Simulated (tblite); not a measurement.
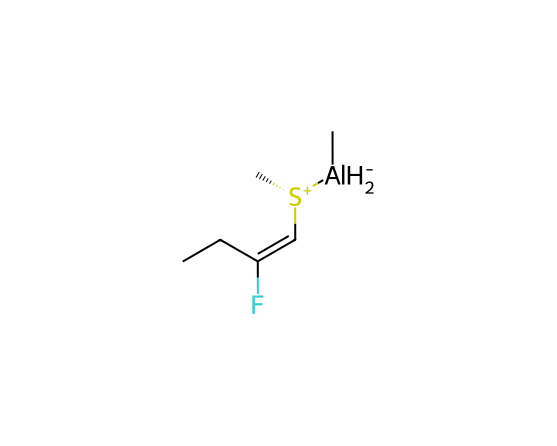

Simulated data, not a measurement (program: tblite).

### Give its SMILES.

CC/C(F)=C\[S@+](C)[AlH2-][CH3]

### What is the molecular formula?

C6H14AlFS.

### An optimisation with GFN2-xTB gave a structure of which point group?

C1.

Cost: the GFN2-xTB harmonic vibrations run behind this (23 atoms in its input) needed 3.6 s (wall time) on one thread of Intel Xeon at 2.5 GHz, with a peak memory of 0.18 GiB. The host was shared, so the time is rough.
